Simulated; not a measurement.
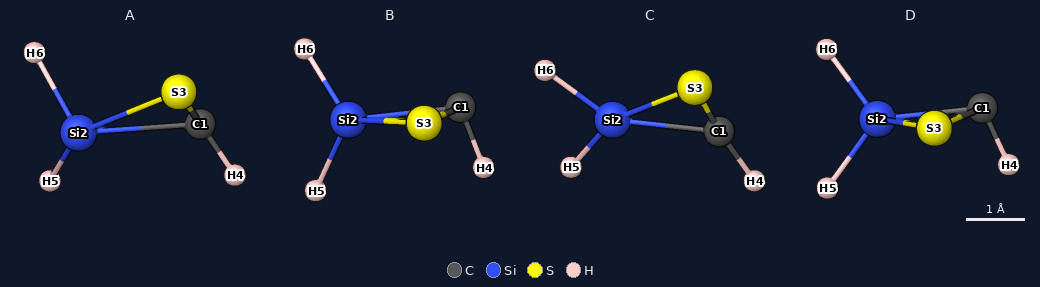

4 geometries from one relaxation of CH3SSi (charge −1), in shuffled order. The picture is a ball-and-stick view, seen from a free direction.

It is one of the separated reactants of a reaction.

Level of theory: RKS PBE-D4/def2-SVPD. Settings: force threshold 0.03 eV/Å; at most 250 steps.

### Order the frames from highest to lowest energy.

C, A, B, D. They are steps 0, 3, 6, 14, at +13.489 eV, +2.116 eV, +0.542 eV relative to the last. After 14 geometry steps the energy has fallen by 13.489 eV. The largest force component goes from 43 to 0.026 eV/Å. S3 moves most after the best rigid fit: 0.98 Å. By element the largest moves are S 0.98 Å, H 0.72 Å, C 0.60 Å, Si 0.09 Å. Near-neighbour distances that change, for instance: C1–S3 1.207 → 2.047 Å, Si2–S3 2.002 → 2.138 Å, C1–Si2 1.922 → 1.843 Å, Si2–H5 1.457 → 1.525 Å. Among the angles between lasting bonds that change: S3–C1–H4 161.9° → 102.7°, S3–Si2–H5 159.2° → 113.4°, C1–Si2–S3 35.8° → 61.4°.

The run behind this (6 atoms in its input) took 27 s of wall time on 2 threads of Arm Neoverse V1. Launch command: `dft run in.yaml --threads 2 --pin off --events-out ev --progress --plain --max-ram 4352MiB`. The host was shared with other jobs. The program was a development build.
